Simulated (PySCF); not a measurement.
**C$_{2}$H$_{6}$Cl$_{2}$O$_{2}$Si: geometry relaxation**

- system: C$_{2}$H$_{6}$Cl$_{2}$O$_{2}$Si, SMILES CO[Si](Cl)(Cl)OC
- method: PBE0-D3(BJ)/def2-SVP geometry optimisation, gas phase (PySCF 2.14.0)

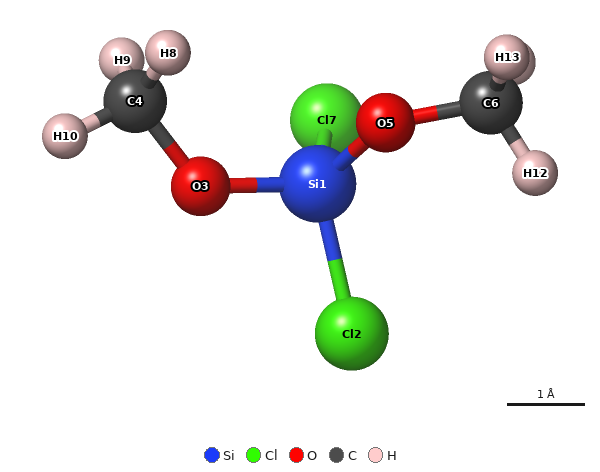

Figure 1. The structure as given in the input (ball-and-stick view, seen at a tilt; atoms are numbered from 1 in the order of the input).

Input:
```
{"job": {"xc": "PBE0", "basis": "def2-SVP", "d3": "d3bj", "grid": 2, "kind": "geom", "shake": 0.01}, "charge": 0, "multiplicity": 1}
Si    -0.887950    -0.190527     0.001154
Cl    -2.570317     0.180111     1.053162
O     -0.819609     1.111801    -0.976456
C      0.201154     1.450298    -1.938055
O      0.414961    -0.212770     0.910281
C      0.793262    -1.102545     1.931418
Cl    -1.039749    -1.898002    -1.038410
H      1.166646     1.540167    -1.477211
H      0.201024     0.692779    -2.696751
H     -0.126834     2.402679    -2.354677
H      0.837257    -2.127458     1.550163
H      0.088503    -1.074229     2.764602
H      1.751861    -0.789675     2.278184
```

The first line tells a small driver script what to run in PySCF; the rest is the geometry in Å.

Run on 1 CPU thread, shared host.

Command:
```bash
OMP_NUM_THREADS=1 python <driver script> task.json out
```

The program's output:
```
step   0  E = -1439.11118266  max force = 0.039839
step   1  E = -1439.11847791  max force = 0.010261
step   2  E = -1439.11887035  max force = 0.004492
step   3  E = -1439.11894305  max force = 0.001124
step   4  E = -1439.11895542  max force = 0.000493
step   5  E = -1439.11896109  max force = 0.000346
optimisation converged
```

Trajectory as extended XYZ (Å, eV, eV/Å), 6 frames, from step=0 to step=5:
```
13
Properties=species:S:1:pos:R:3:forces:R:3 step=0 energy=-39160.20992
Si   -0.8880   -0.1905    0.0011   -0.8344   1.4944  -0.8307
Cl   -2.5703    0.1801    1.0532   -0.5116  -0.2133   0.4798
O    -0.8196    1.1118   -0.9765    0.8200   0.1805  -0.5759
C     0.2011    1.4503   -1.9381   -2.0486  -0.0103   1.1310
O     0.4150   -0.2128    0.9103    1.2021  -0.1496   1.0095
C     0.7933   -1.1025    1.9314   -0.8345   0.0051  -0.6666
Cl   -1.0397   -1.8980   -1.0384   -0.0994  -0.9677  -0.4932
H     1.1666    1.5402   -1.4772    0.8657   0.0899   0.4179
H     0.2010    0.6928   -2.6968    0.2541  -0.6144  -0.8935
H    -0.1268    2.4027   -2.3547    0.2129   0.2566  -0.2739
H     0.8373   -2.1275    1.5502    0.1258  -0.2860  -0.0389
H     0.0885   -1.0742    2.7646   -0.2674   0.0493   0.2771
H     1.7519   -0.7897    2.2782    1.1153   0.1655   0.4573
13
Properties=species:S:1:pos:R:3:forces:R:3 step=1 energy=-39160.40843
Si   -1.1041    0.0040    0.1596   -0.2128  -0.5276   0.0701
Cl   -2.7883    0.2122    1.3102    0.1694   0.0690  -0.1513
O    -1.0023    1.2512   -0.8736   -0.2784  -0.0393   0.2849
C    -0.0010    1.4585   -1.8245    0.4092   0.1782  -0.3331
O     0.2284   -0.0734    1.0958    0.0388   0.1663  -0.0716
C     0.5388   -1.0117    2.0915    0.0747  -0.0167   0.0854
Cl   -1.2669   -1.7904   -0.8678    0.0271   0.2577   0.0891
H     0.9991    1.5276   -1.3572   -0.1016  -0.0163  -0.0192
H     0.0251    0.6560   -2.5836   -0.0539  -0.0097   0.0786
H    -0.2069    2.4097   -2.3396    0.0100  -0.0517   0.0253
H     0.5716   -2.0380    1.6880   -0.0330   0.0129  -0.0248
H    -0.1920   -0.9775    2.9172   -0.0172  -0.0082  -0.0232
H     1.5315   -0.7654    2.4975   -0.0323  -0.0146  -0.0102
13
Properties=species:S:1:pos:R:3:forces:R:3 step=2 energy=-39160.41911
Si   -1.1054   -0.0082    0.1637   -0.1121  -0.2310  -0.0401
Cl   -2.7885    0.2223    1.2995    0.0669   0.0160  -0.0481
O    -1.0064    1.2457   -0.8624   -0.0436   0.0982   0.0195
C     0.0001    1.4577   -1.8212    0.0949  -0.0278  -0.0824
O     0.2309   -0.0662    1.0955    0.0605   0.0941  -0.0035
C     0.5435   -1.0062    2.0902   -0.0118  -0.0536   0.0169
Cl   -1.2635   -1.7864   -0.8763    0.0222   0.1240   0.0720
H     0.9977    1.5215   -1.3545   -0.0317  -0.0024   0.0175
H     0.0150    0.6475   -2.5705   -0.0075   0.0034   0.0142
H    -0.2042    2.4059   -2.3388   -0.0317  -0.0121   0.0288
H     0.5745   -2.0286    1.6769    0.0026  -0.0099   0.0114
H    -0.1941   -0.9793    2.9099    0.0007  -0.0041   0.0043
H     1.5334   -0.7628    2.5017   -0.0095   0.0051  -0.0106
13
Properties=species:S:1:pos:R:3:forces:R:3 step=3 energy=-39160.42109
Si   -1.1041   -0.0099    0.1641   -0.0357  -0.0578  -0.0488
Cl   -2.7850    0.2301    1.2938   -0.0054  -0.0009   0.0088
O    -1.0084    1.2474   -0.8602   -0.0063   0.0524  -0.0084
C     0.0000    1.4545   -1.8214   -0.0187  -0.0292   0.0154
O     0.2335   -0.0594    1.0964    0.0430   0.0162   0.0298
C     0.5433   -1.0059    2.0881   -0.0142  -0.0190  -0.0063
Cl   -1.2553   -1.7820   -0.8740    0.0094   0.0207   0.0223
H     0.9940    1.5202   -1.3501    0.0120   0.0048   0.0007
H     0.0131    0.6406   -2.5658    0.0066   0.0012  -0.0057
H    -0.2100    2.4009   -2.3381    0.0018   0.0050  -0.0108
H     0.5776   -2.0271    1.6718    0.0019   0.0022  -0.0010
H    -0.1969   -0.9845    2.9058    0.0006   0.0038   0.0011
H     1.5310   -0.7619    2.5031    0.0052   0.0006   0.0029
13
Properties=species:S:1:pos:R:3:forces:R:3 step=4 energy=-39160.42143
Si   -1.1038   -0.0076    0.1653   -0.0019  -0.0054  -0.0253
Cl   -2.7844    0.2302    1.2953   -0.0132  -0.0016   0.0104
O    -1.0106    1.2509   -0.8595    0.0072   0.0253  -0.0056
C    -0.0009    1.4530   -1.8212   -0.0218  -0.0193   0.0189
O     0.2344   -0.0539    1.0989    0.0205   0.0104   0.0185
C     0.5425   -1.0059    2.0864   -0.0099  -0.0086  -0.0087
Cl   -1.2482   -1.7799   -0.8692    0.0014  -0.0088  -0.0012
H     0.9927    1.5224   -1.3492    0.0068   0.0041  -0.0005
H     0.0139    0.6351   -2.5611    0.0049  -0.0013  -0.0040
H    -0.2110    2.3962   -2.3440    0.0009   0.0018  -0.0058
H     0.5785   -2.0248    1.6644    0.0012   0.0010   0.0004
H    -0.1995   -0.9891    2.9024    0.0014   0.0017   0.0016
H     1.5293   -0.7636    2.5051    0.0025   0.0008   0.0014
13
Properties=species:S:1:pos:R:3:forces:R:3 step=5 energy=-39160.42158
Si   -1.1036   -0.0040    0.1668    0.0121   0.0168   0.0047
Cl   -2.7852    0.2293    1.2969   -0.0064  -0.0023   0.0022
O    -1.0127    1.2553   -0.8582    0.0056   0.0019   0.0072
C    -0.0020    1.4508   -1.8199   -0.0051  -0.0028  -0.0005
O     0.2348   -0.0471    1.1021   -0.0064   0.0057   0.0014
C     0.5418   -1.0056    2.0839    0.0017  -0.0009  -0.0032
Cl   -1.2409   -1.7771   -0.8658   -0.0028  -0.0178  -0.0120
H     0.9912    1.5262   -1.3474   -0.0007   0.0024  -0.0003
H     0.0160    0.6271   -2.5535    0.0024  -0.0016   0.0002
H    -0.2125    2.3892   -2.3514   -0.0003  -0.0013  -0.0014
H     0.5798   -2.0215    1.6553   -0.0004  -0.0002   0.0007
H    -0.2014   -0.9946    2.8989    0.0004   0.0002   0.0007
H     1.5277   -0.7650    2.5060   -0.0002  -0.0002   0.0002
```

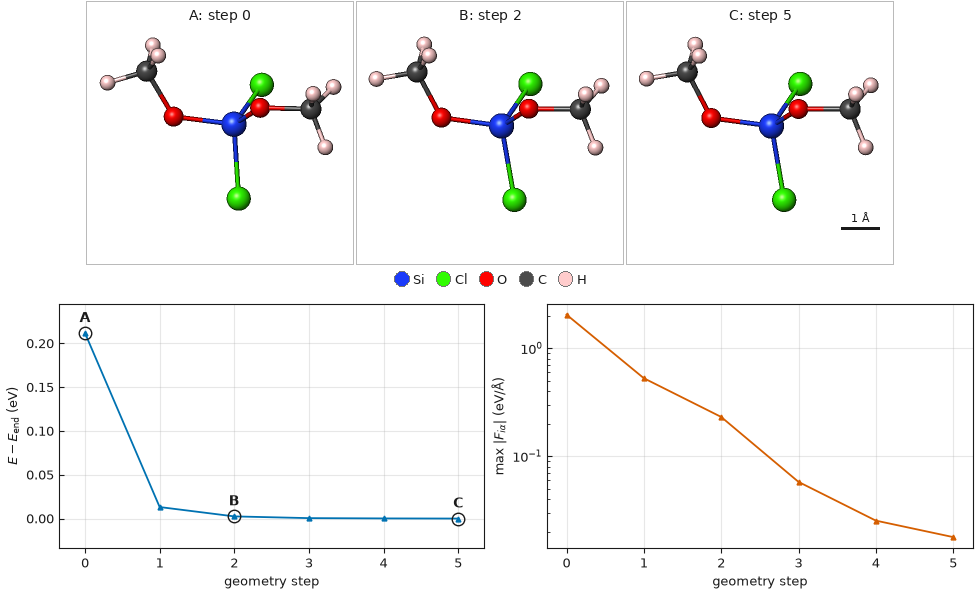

Figure 2. Frames of the relaxation (ball-and-stick view, seen at a tilt) above the curves, on which the letters mark them (steps are counted from 0).

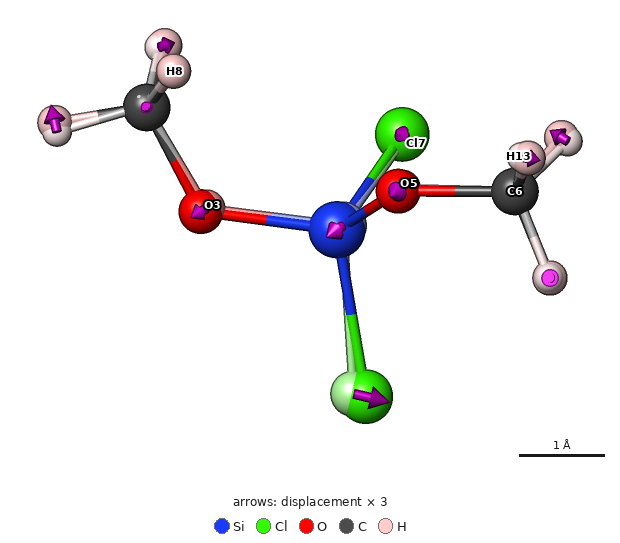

Figure 3. Start (faint) and end (solid) with the displacements as pink arrows, magnified 3 times (ball-and-stick view, seen at a tilt). The two geometries are laid on each other by the best rigid fit. The atom that moves furthest after the best rigid fit is Cl2 (0.15 Å). Largest moves by element: Cl 0.15 Å, H 0.11 Å, O 0.10 Å, Si 0.10 Å, C 0.04 Å. Among the contacts that change: Si1–Cl7 2.005 → 2.056 Å, Si1–O5 1.589 → 1.633 Å, O3–C4 1.443 → 1.409 Å, C4–H8 1.074 → 1.102 Å. Among the angles that change: Cl2–Si1–O3 101.6° → 107.9°, O3–C4–H10 104.3° → 108.1°, Si1–O5–C6 130.2° → 126.6°. After 5 geometry steps the energy has fallen by 0.212 eV. The largest force component goes from 2 to 0.018 eV/Å. (Atoms are counted from 1 in the order of the input.)

Results in brief:

| quantity | value |
| --- | --- |
| outcome | converged |
| total energy | −1439.118961 hartree |
| dipole moment | 2.02 D |
| point group | C1 |
| wall time | 59 s |
| peak memory | 0.81 GiB |

Hardware: one thread of Arm Neoverse V2. The machine was shared with other jobs.
